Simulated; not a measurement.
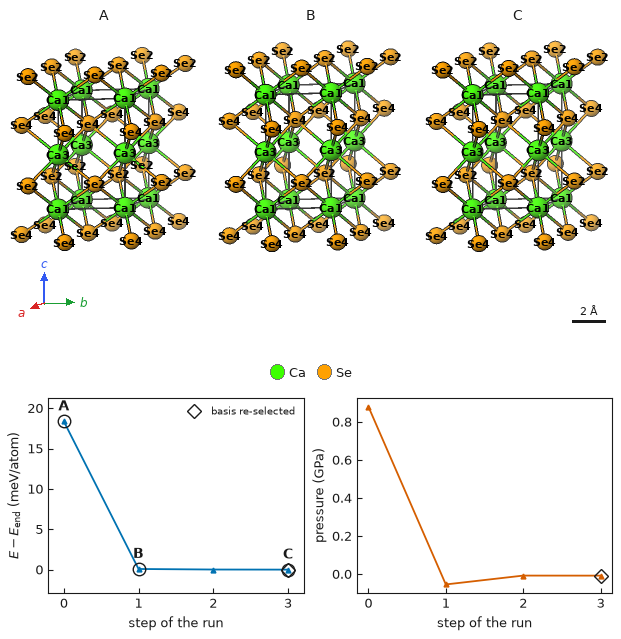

Frames of a relaxation of crystalline CaSe (a generated structure, set up in P6_3/mmc), marked on the history of the run. Style: ball-and-stick. Shown: the cell of the calculation, slightly off an axis.

The calculation used DFT PBE, scalar-relativistic, plane waves, PAW; settings changed.

Input
```yaml
crystal:
  lattice:
    - [4.2136692919, 0.0, 0.0]
    - [-2.1068346459, 3.6491446499, 0.0]
    - [0.0, 0.0, 6.8808501003]
  atoms:
    - { symbol: Ca, position: [0.0, 0.0, 0.0] }
    - { symbol: Se, position: [0.3333333333, 0.6666666667, 0.25] }
    - { symbol: Ca, position: [0.0, 0.0, 0.5] }
    - { symbol: Se, position: [0.6666666667, 0.3333333333, 0.75] }
basis:
  ecutwfc: 420
kpoints:
  mp_grid: { grid: [9, 9, 6], shift: [0.5, 0.5, 0.5] }
hamiltonian:
  xc: pbe
scf:
  occupations: { method: gaussian, width: 0.02 }
  n_extra_bands: 32
output:
  forces: true
  eigenvalues: true
  stress: true
relax:
  adjacent_minimum: "off"
  f_tol: 0.01
  max_steps: 45
  cell: { stress_tol: 0.05 }
```

Launched with:
```bash
dft run input.yaml --threads 1 --pin off --max-ram 2560MiB --backend cpu --events-out ev --progress --plain --runs-dir out
```

Q: What happens along the run?

A: The atoms keep their places relative to the cell (all moves are under 0.005 Å). Cell: a = b 4.214 → 4.148 Å (−1.6 %), c 6.881 → 7.198 Å (+4.6 %). Volume +1.4 %. Some distances before and after: Ca1–Ca3 3.440 → 3.599 Å, Ca1–Se2 2.980 → 2.996 Å. Among the angles between lasting bonds that change: Ca1–Se4–Ca3 70.5° → 73.8°, Ca1–Se4–Ca1 90.0° → 87.6°, Se2–Ca1–Se2 90.0° → 87.6°. The space group stays P6_3/mmc (No. 194). The energy falls by 18.4 meV per atom in 2 accepted moves (3 points after the start). Pressure: 0.88 GPa at the start and −0.01 GPa at the end. At 1 point the geometry stayed and the basis and grid were re-selected for the new cell (energy shift of less than 0.05 meV per atom at most each time). From step 0 to 1: volume +1.5 %, energy −18.3 meV per atom. From step 1 to 3: energy −0.1 meV per atom.

The run behind this (4 atoms in its input) needed 22 s on one thread of AMD EPYC 9R45 (Zen 5), with a peak memory of 0.67 GiB. The host was shared, and the program was a development build.
